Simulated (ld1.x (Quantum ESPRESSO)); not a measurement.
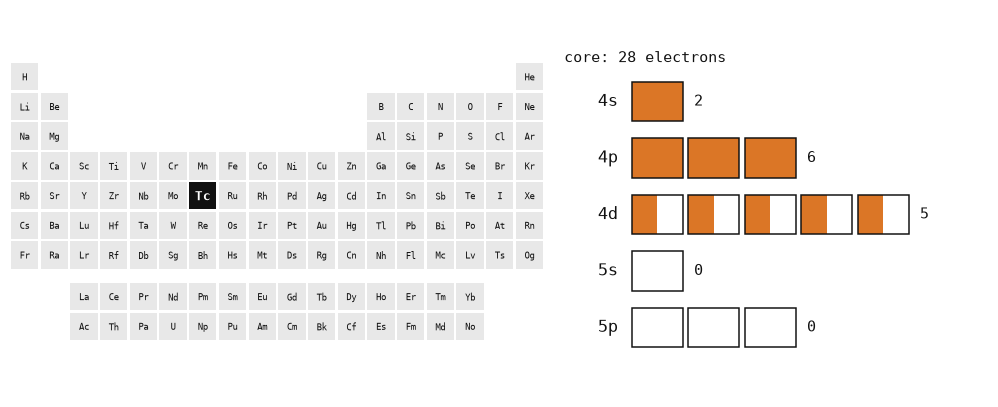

*Left, the place of technetium in the periodic table; right, the valence shells of the reference configuration: a box for each of the 2l + 1 orbitals, shaded by the share of the shell that is filled, with the electron count at the right.*

Run report: Tc, pseudopotential generation (part 1 of 2)

- system: technetium (Tc, Z = 43), core [Ar] 3d10, reference valence 4s2 4p6 4d5 5s0 5p0 (an ion of charge +2), valence charge 15.
- method: PAW potential, PW91, scalar-relativistic, made with ld1.x (Quantum ESPRESSO) 7.5

## Input
```
 &input
   title='Tc', zed=43., rel=1, dft='PW91', iswitch=3,
   config='[Kr] 4d5 4f-2 5s0 5p0',
   nld=4, rlderiv=2.50, eminld=-9.0, emaxld=5.0, deld=0.04
 /
 &inputp
   pseudotype=3, lpaw=.true., tm=.true., lloc=-1, rcloc=1.55,
   nlcc=.true., new_core_ps=.true., rcore=0.95,
   which_augfun='BESSEL', rmatch_augfun=1.35,
   file_pseudopw='Tc.UPF', file_wfcaegen='ae.wfc', file_wfcncgen='nc.wfc', file_beta='beta', file_chi='chi', file_wfcusgen='us.wfc'
 /
8
4S  1  0   2.00   0.00  1.80  2.00  0.0
5S  2  0   0.00   0.00  1.80  2.00  0.0
4P  2  1   6.00   0.00  1.90  2.00  0.0
5P  3  1   0.00   0.00  1.90  2.00  0.0
4D  3  2   5.00   0.00  1.60  2.30  0.0
4D  3  2   0.00  -0.90  1.60  2.30  0.0
4F  4  3  -2.00  -0.10  1.80  2.20  0.0
4F  4  3  -2.00   1.40  1.80  2.20  0.0
 &test
   configts(1)='4s2 4p6 4d5 5s0 5p0'
 /
```

## Input of the test run
```
 &input
   title='Tc', zed=43., rel=1, dft='PW91', iswitch=2,
   config='[Kr] 4d5 4f-2 5s0 5p0'
 /
 &test
   file_pseudo='Tc.UPF', nconf=8,
   configts(1)='4s2 4p6 4d5 5s0 5p0',
   configts(2)='4s2 4p6 4d5 5s2 5p0',
   configts(3)='4s2 4p6 4d5 5s1 5p0',
   configts(4)='4s2 4p6 4d4 5s0 5p0',
   configts(5)='4s2 4p6 4d5 5s0 5p1',
   configts(6)='4s2 4p5 4d5 5s2 5p0',
   configts(7)='4s2 4p6 4d5 5s1 5p1',
   configts(8)='4s2 4p6 4d5 5s0 5p2'
 /
```

Hardware: 1 CPU thread, shared host.

Run as:
```bash
ld1.x < Tc.in > Tc.out
```

## The program's output
```
     Program LD1 v.7.5
     --------------------------- All-electron run ----------------------------

     Tc
     scalar relativistic calculation

     atomic number is 43.00
     dft =PW91   lsd =0 sic =0 latt =0  beta=0.20 tr2=1.0E-14
     Exchange-correlation= PW91
                           (   1   4   2   2   0   0   0)
     mesh =1231 r(mesh) = 100.86670 a.u. xmin = -7.00 dx = 0.01250
     1 Ry =  13.60569312 eV, c = 137.03599908

     n l     nl                  e(Ry)          e(Ha)          e(eV)
     1 0     1S 1( 2.00)     -1535.2486      -767.6243    -20888.1215
     2 0     2S 1( 2.00)      -220.0628      -110.0314     -2994.1073
     2 1     2P 1( 6.00)      -197.0997       -98.5498     -2681.6774
     3 0     3S 1( 2.00)       -39.3149       -19.6574      -534.9061
     3 1     3P 1( 6.00)       -31.7761       -15.8880      -432.3357
     4 0     4S 1( 2.00)        -6.5927        -3.2964       -89.6986
     4 1     4P 1( 6.00)        -4.5323        -2.2662       -61.6653
     3 2     3D 1(10.00)       -19.5694        -9.7847      -266.2557
     4 2     4D 1( 5.00)        -1.6588        -0.8294       -22.5685
     5 0     5S 1( 0.00)        -1.3597        -0.6798       -18.4996
     5 1     5P 1( 0.00)        -0.9717        -0.4859       -13.2207

     final scf error:  9.1E-17 reached in  30 iterations

     Etot =   -8570.949731 Ry,   -4285.474866 Ha, -116613.711816 eV

     Ekin =    8850.172976 Ry,    4425.086488 Ha,  120412.737595 eV
     Encl =  -20605.837236 Ry,  -10302.918618 Ha, -280356.697973 eV
     Eh   =    3441.862266 Ry,    1720.931133 Ha,   46828.921762 eV
     Exc  =    -257.147737 Ry,    -128.573869 Ha,   -3498.673201 eV

     normalization and overlap integrals

     s(1S/1S) =  1.000000  <r> =   0.0343  <r2> =    0.0016  r(max) =   0.0224
     s(2S/2S) =  1.000000  <r> =   0.1496  <r2> =    0.0264  r(max) =   0.1257
     s(2P/2P) =  1.000000  <r> =   0.1304  <r2> =    0.0208  r(max) =   0.1004
     s(3S/3S) =  1.000000  <r> =   0.4154  <r2> =    0.1976  r(max) =   0.3730
     s(3P/3P) =  1.000000  <r> =   0.4164  <r2> =    0.2016  r(max) =   0.3638
     s(4S/4S) =  1.000000  <r> =   1.0574  <r2> =    1.2668  r(max) =   0.9525
     s(4P/4P) =  1.000000  <r> =   1.1705  <r2> =    1.5686  r(max) =   1.0266
     s(3D/3D) =  1.000000  <r> =   0.3990  <r2> =    0.1911  r(max) =   0.3131
     s(4D/4D) =  1.000000  <r> =   1.6182  <r2> =    3.1293  r(max) =   1.2697
     s(5S/5S) =  1.000000  <r> =   2.8481  <r2> =    9.1178  r(max) =   2.5251
     s(5P/5P) =  1.000000  <r> =   3.4191  <r2> =   13.1189  r(max) =   3.0459

     ------------------------ End of All-electron run ------------------------

     --------------------- Generating PAW atomic setup --------------------

      Generating local potential from pseudized AE potential:
      Matching radius rcloc =   1.5500

      Local pseudo, rcloc= 1.551 Estimated cut-off energy=     9.96 Ry

      Computing core charge for nlcc:

       r > 0.95 : true rho core
      Core charge pseudized with two Bessel functions
      Integrated core pseudo-charge :   5.46
      Wfc-us  4S rcutus= 1.991  Estimated cut-off energy=    14.42 Ry
      Wfc-us  5S rcutus= 1.991  Estimated cut-off energy=    29.66 Ry
      Wfc-us  4P rcutus= 1.991  Estimated cut-off energy=    21.79 Ry
      Wfc-us  5P rcutus= 1.991  Estimated cut-off energy=    41.01 Ry
      Wfc-us  4D rcutus= 2.314  Estimated cut-off energy=    22.08 Ry
      Wfc-us  4D rcutus= 2.314  Estimated cut-off energy=    32.80 Ry
      Wfc-us  4F rcutus= 2.201  Estimated cut-off energy=    30.17 Ry
      Wfc-us  4F rcutus= 2.201  Estimated cut-off energy=    33.29 Ry

     Required augmentation: BESSEL   radius:    1.350000
     Suggested rho cutoff for augmentation:  84.63 Ry

     Estimated PAW energy = -395.242562 Ryd

     The PAW screened D coefficients
     4.44290     6.64666     0.00000     0.00000     0.00000     0.00000
     0.00000     0.00000
     6.64666     5.56007     0.00000     0.00000     0.00000     0.00000
     0.00000     0.00000
     0.00000     0.00000    -0.66816     1.81268     0.00000     0.00000
     0.00000     0.00000
     0.00000     0.00000     1.81268     1.29261     0.00000     0.00000
     0.00000     0.00000
     0.00000     0.00000     0.00000     0.00000    -0.72690    -0.31579
     0.00000     0.00000
     0.00000     0.00000     0.00000     0.00000    -0.31579    -0.15409
     0.00000     0.00000
     0.00000     0.00000     0.00000     0.00000     0.00000     0.00000
    -0.04322    -0.04724
     0.00000     0.00000     0.00000     0.00000     0.00000     0.00000
    -0.04724    -0.01603

     The PAW descreened D coefficients (US)
     4.02281     0.04784     0.00000     0.00000     0.00000     0.00000
     0.00000     0.00000
     0.04784    -1.41151     0.00000     0.00000     0.00000     0.00000
     0.00000     0.00000
     0.00000     0.00000     3.97603    -1.52326     0.00000     0.00000
     0.00000     0.00000
     0.00000     0.00000    -1.52326    -3.26014     0.00000     0.00000
     0.00000     0.00000
     0.00000     0.00000     0.00000     0.00000     5.02717     2.77758
     0.00000     0.00000
     0.00000     0.00000     0.00000     0.00000     2.77758     1.45088
     0.00000     0.00000
     0.00000     0.00000     0.00000     0.00000     0.00000     0.00000
     0.26938     0.55306
     0.00000     0.00000     0.00000     0.00000     0.00000     0.00000
     0.55306     1.01845

     ------------------- End of pseudopotential generation -------------------

     --------------------------- All-electron run ----------------------------

     Tc
     scalar relativistic calculation

     atomic number is 43.00
     dft = SLA  PW   GGX  GGC   lsd =0 sic =0 latt =0  beta=0.20 tr2=1.0E-14
     Exchange-correlation=  SLA  PW   GGX  GGC
                           (   1   4   2   2   0   0   0)
     mesh =1231 r(mesh) = 100.86670 a.u. xmin = -7.00 dx = 0.01250
     1 Ry =  13.60569312 eV, c = 137.03599908

     n l     nl                  e(Ry)          e(Ha)          e(eV)
     1 0     1S 1( 2.00)     -1535.2486      -767.6243    -20888.1215
     2 0     2S 1( 2.00)      -220.0628      -110.0314     -2994.1073
     2 1     2P 1( 6.00)      -197.0997       -98.5498     -2681.6774
     3 0     3S 1( 2.00)       -39.3149       -19.6574      -534.9061
     3 1     3P 1( 6.00)       -31.7761       -15.8880      -432.3357
     4 0     4S 1( 2.00)        -6.5927        -3.2964       -89.6986
     4 1     4P 1( 6.00)        -4.5323        -2.2662       -61.6653
     3 2     3D 1(10.00)       -19.5694        -9.7847      -266.2557
     4 2     4D 1( 5.00)        -1.6588        -0.8294       -22.5685
     5 0     5S 1( 0.00)        -1.3597        -0.6798       -18.4996
     5 1     5P 1( 0.00)        -0.9717        -0.4859       -13.2207

     final scf error:  9.1E-17 reached in  30 iterations

     Etot =   -8570.949731 Ry,   -4285.474866 Ha, -116613.711816 eV

     Ekin =    8850.172976 Ry,    4425.086488 Ha,  120412.737595 eV
     Encl =  -20605.837236 Ry,  -10302.918618 Ha, -280356.697973 eV
     Eh   =    3441.862266 Ry,    1720.931133 Ha,   46828.921762 eV
     Exc  =    -257.147737 Ry,    -128.573869 Ha,   -3498.673201 eV

     normalization and overlap integrals

     s(1S/1S) =  1.000000  <r> =   0.0343  <r2> =    0.0016  r(max) =   0.0224
     s(2S/2S) =  1.000000  <r> =   0.1496  <r2> =    0.0264  r(max) =   0.1257
     s(2P/2P) =  1.000000  <r> =   0.1304  <r2> =    0.0208  r(max) =   0.1004
     s(3S/3S) =  1.000000  <r> =   0.4154  <r2> =    0.1976  r(max) =   0.3730
     s(3P/3P) =  1.000000  <r> =   0.4164  <r2> =    0.2016  r(max) =   0.3638
     s(4S/4S) =  1.000000  <r> =   1.0574  <r2> =    1.2668  r(max) =   0.9525
     s(4P/4P) =  1.000000  <r> =   1.1705  <r2> =    1.5686  r(max) =   1.0266
     s(3D/3D) =  1.000000  <r> =   0.3990  <r2> =    0.1911  r(max) =   0.3131
     s(4D/4D) =  1.000000  <r> =   1.6182  <r2> =    3.1293  r(max) =   1.2697
     s(5S/5S) =  1.000000  <r> =   2.8481  <r2> =    9.1178  r(max) =   2.5251
     s(5P/5P) =  1.000000  <r> =   3.4191  <r2> =   13.1189  r(max) =   3.0459

     ------------------------ End of All-electron run ------------------------

     Computing logarithmic derivative in   2.50946
     Computing logarithmic derivative in   2.50946
     Computing the partial wave expansion
     R is outside the sphere for l=    0 j= 0.00
     R is outside the sphere for l=    0 j= 0.00
     R is outside the sphere for l=    1 j= 0.00
     R is outside the sphere for l=    1 j= 0.00
     R is outside the sphere for l=    2 j= 0.00
     R is outside the sphere for l=    2 j= 0.00
     R is outside the sphere for l=    3 j= 0.00
     R is outside the sphere for l=    3 j= 0.00

     ---------------------- Testing the pseudopotential ----------------------

     Tc
     scalar relativistic calculation

     atomic number is 43.00   valence charge is 15.00
     dft = SLA  PW   GGX  GGC   lsd =0 sic =0 latt =0  beta=0.20 tr2=1.0E-14
     mesh =1231 r(mesh) = 100.86670 xmin = -7.00 dx = 0.01250

     n l     nl             e AE (Ry)        e PS (Ry)    De AE-PS (Ry)
     1 0     4S   1( 2.00)       -6.59273       -6.59272       -0.00000
     2 1     4P   1( 6.00)       -4.53232       -4.53232       -0.00000
     3 2     4D   1( 5.00)       -1.65876       -1.65876        0.00000
     2 0     5S   1( 0.00)       -1.35969       -1.35969        0.00000
     3 1     5P   1( 0.00)       -0.97171       -0.97170       -0.00000

     eps = 6.4E-15  iter =  4

     Etot =   -8570.949731 Ry,   -4285.474866 Ha, -116613.711816 eV
     Etotps =  -395.242559 Ry,    -197.621280 Ha,   -5377.548973 eV

     Ekin =     223.243147 Ry,     111.621574 Ha,    3037.377752 eV
     Encl =    -477.602982 Ry,    -238.801491 Ha,   -6498.119605 eV
     Ehrt =     116.265012 Ry,      58.132506 Ha,    1581.866081 eV
     Ecxc =    -257.147737 Ry,    -128.573869 Ha,   -3498.673201 eV
     (Ecc =     -12.938269 Ry,      -6.469135 Ha,    -176.034121 eV)

     ---------------------- End of pseudopotential test ----------------------
```

## Output of the test run (extracts)
```
     ---------------------- Testing the pseudopotential ----------------------

     Tc
     scalar relativistic calculation

     atomic number is 43.00   valence charge is 15.00
     dft =SLA  PW   GGX  GGC   lsd =0 sic =0 latt =0  beta=0.20 tr2=1.0E-14
     mesh =1231 r(mesh) = 100.86670 xmin = -7.00 dx = 0.01250

     n l     nl             e AE (Ry)        e PS (Ry)    De AE-PS (Ry)
     1 0     4S   1( 2.00)       -6.59273       -6.59272       -0.00000
     2 1     4P   1( 6.00)       -4.53232       -4.53232       -0.00000
     3 2     4D   1( 5.00)       -1.65876       -1.65876        0.00000
     2 0     5S   1( 0.00)       -1.35969       -1.35969        0.00000
     3 1     5P   1( 0.00)       -0.97171       -0.97170       -0.00000

     eps = 9.9E-15  iter = 12

     Etot =   -8570.949731 Ry,   -4285.474866 Ha, -116613.711815 eV
     Etotps =  -395.242560 Ry,    -197.621280 Ha,   -5377.548983 eV

     Ekin =     223.243149 Ry,     111.621574 Ha,    3037.377774 eV
     Encl =    -477.602984 Ry,    -238.801492 Ha,   -6498.119640 eV
     Ehrt =     116.265013 Ry,      58.132506 Ha,    1581.866086 eV
     Ecxc =    -257.147737 Ry,    -128.573869 Ha,   -3498.673203 eV
     (Ecc =     -12.938269 Ry,      -6.469135 Ha,    -176.034121 eV)

     ---------------------- End of pseudopotential test ----------------------

     ---------------------- Testing the pseudopotential ----------------------

     Tc
     scalar relativistic calculation

     atomic number is 43.00   valence charge is 15.00
     dft =SLA  PW   GGX  GGC   lsd =0 sic =0 latt =0  beta=0.20 tr2=1.0E-14
     mesh =1231 r(mesh) = 100.86670 xmin = -7.00 dx = 0.01250

     n l     nl             e AE (Ry)        e PS (Ry)    De AE-PS (Ry)
     1 0     4S   1( 2.00)       -5.39754       -5.39782        0.00028
     2 1     4P   1( 6.00)       -3.33628       -3.33626       -0.00002
     3 2     4D   1( 5.00)       -0.49313       -0.49291       -0.00022
     2 0     5S   1( 2.00)       -0.37485       -0.37494        0.00009
     3 1     5P   1( 0.00)       -0.10645       -0.10635       -0.00010

     eps = 1.9E-15  iter = 44

     Etot =   -8572.650057 Ry,   -4286.325029 Ha, -116636.845930 eV
     Etotps =  -396.943307 Ry,    -198.471654 Ha,   -5400.688826 eV
     dEtot_ae =      -1.700326 Ry
     dEtot_ps =      -1.700747 Ry,   Delta E=       0.000421 Ry

     Ekin =     224.858622 Ry,     112.429311 Ha,    3059.357403 eV
     Encl =    -496.745245 Ry,    -248.372622 Ha,   -6758.563358 eV
     Ehrt =     132.834755 Ry,      66.417378 Ha,    1807.308919 eV
     Ecxc =    -257.891440 Ry,    -128.945720 Ha,   -3508.791791 eV
     (Ecc =     -12.938269 Ry,      -6.469135 Ha,    -176.034121 eV)

     ---------------------- End of pseudopotential test ----------------------
```

(Continued in part 2.) Outcome of the run: generated, but the overlap operator is not positive, so unusable.

Cost: the calculation behind this took 1.9 s on one thread (processor not recorded).
